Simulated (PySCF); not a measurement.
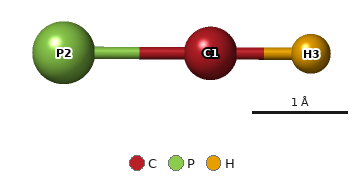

Figure 1. The starting structure (ball-and-stick view, seen on its broad side; atoms are numbered from 1 in the order of the input). Bond lengths as drawn: C–H 1.06 Å and C–P 1.55 Å.

**Geometry relaxation of CHP**

The run: geometry relaxation of CHP (methylidynephosphane), SMILES C#P. Method and program: PBE0-D3(BJ)/def2-SVP geometry optimisation, gas phase (PySCF 2.14.0).

**Input**
```
{"job": {"xc": "PBE0", "basis": "def2-SVP", "d3": "d3bj", "grid": 1, "kind": "geom"}, "charge": 0, "multiplicity": 1}
C     -0.151480    -0.039586    -0.006699
P      1.352923     0.319989    -0.022653
H     -1.178481    -0.285478     0.004245
```

The first line tells a small driver script what to run in PySCF; the rest is the geometry in Å.

Machine: 1 CPU thread, shared host.

Command:
```bash
OMP_NUM_THREADS=1 python <driver script> task.json out
```

**Output**
```
step   0  E = -379.67618140  max force = 0.030071
step   1  E = -379.67301502  max force = 0.013305
step   2  E = -379.67587492  max force = 0.007449
step   3  E = -379.67650026  max force = 0.004157
step   4  E = -379.67680317  max force = 0.000633
step   5  E = -379.67680364  max force = 0.000033
optimisation converged
```

**Trajectory as extended XYZ (Å, eV, eV/Å), 6 frames, from step=0 to step=5**
```
3
Properties=species:S:1:pos:R:3:forces:R:3 step=0 energy=-10331.51513
C    -0.1515   -0.0396   -0.0067    1.5463   0.3671  -0.0166
P     1.3529    0.3200   -0.0226   -0.4246  -0.1010   0.0047
H    -1.1785   -0.2855    0.0043   -1.1217  -0.2661   0.0119
3
Properties=species:S:1:pos:R:3:forces:R:3 step=1 energy=-10331.42897
C    -0.0978    0.1301   -0.1307   -0.4404  -0.6842   0.4937
P     1.2941   -0.2673    0.3975    0.3088   0.2488  -0.1573
H    -1.1734    0.1315   -0.2919    0.1316   0.4354  -0.3365
3
Properties=species:S:1:pos:R:3:forces:R:3 step=2 energy=-10331.50679
C    -0.1388    0.0452   -0.0736   -0.1589  -0.3831   0.2870
P     1.3763    0.0383    0.2066    0.0416   0.1531  -0.1184
H    -1.2148   -0.0889   -0.1582    0.1173   0.2299  -0.1687
3
Properties=species:S:1:pos:R:3:forces:R:3 step=3 energy=-10331.52381
C    -0.1411    0.0222   -0.0551    0.0142  -0.2138   0.1789
P     1.3786    0.0476    0.1993   -0.0242   0.0874  -0.0763
H    -1.2148   -0.0753   -0.1693    0.0100   0.1264  -0.1026
3
Properties=species:S:1:pos:R:3:forces:R:3 step=4 energy=-10331.53205
C    -0.1429   -0.0091   -0.0296   -0.0189   0.0015  -0.0051
P     1.3797    0.0604    0.1890    0.0325  -0.0007   0.0064
H    -1.2141   -0.0567   -0.1845   -0.0136  -0.0009  -0.0012
3
Properties=species:S:1:pos:R:3:forces:R:3 step=5 energy=-10331.53207
C    -0.1430   -0.0089   -0.0298    0.0017   0.0011  -0.0010
P     1.3802    0.0603    0.1891   -0.0016  -0.0016   0.0009
H    -1.2145   -0.0569   -0.1845   -0.0001   0.0005   0.0001
```

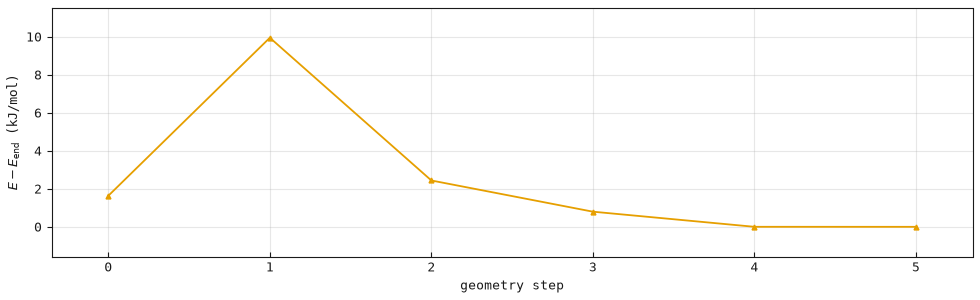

Figure 2. Progress of the relaxation, step by step (steps are counted from 0).

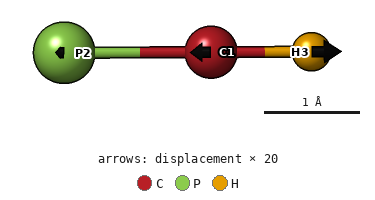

Figure 3. The starting structure with the displacements as black arrows, magnified 20 times (ball-and-stick view, seen at a tilt). The two geometries are laid on each other by the best rigid fit. After 5 geometry steps the energy has fallen by 1.63 kJ/mol. The largest force component goes from 1.5 to 0.0017 eV/Å. The atom that moves furthest after the best rigid fit is H3 (0.016 Å). By element the largest moves are H 0.016 Å, C 0.011 Å, P 0.005 Å. Among the contacts that change: C1–H3 1.056 → 1.084 Å, C1–P2 1.547 → 1.540 Å. (Atoms are counted from 1 in the order of the input.)

**Results in brief**

```json
{"quantity": "outcome", "value": "converged"}
{"quantity": "total energy", "value": "−379.676804 hartree"}
{"quantity": "dipole moment", "value": "0.51 D"}
{"quantity": "point group", "value": "Cinfv"}
{"quantity": "wall time", "value": "3.4 s"}
{"quantity": "peak memory", "value": "0.25 GiB"}
```

Hardware: one thread of Arm Neoverse N1. The machine was shared with other jobs.
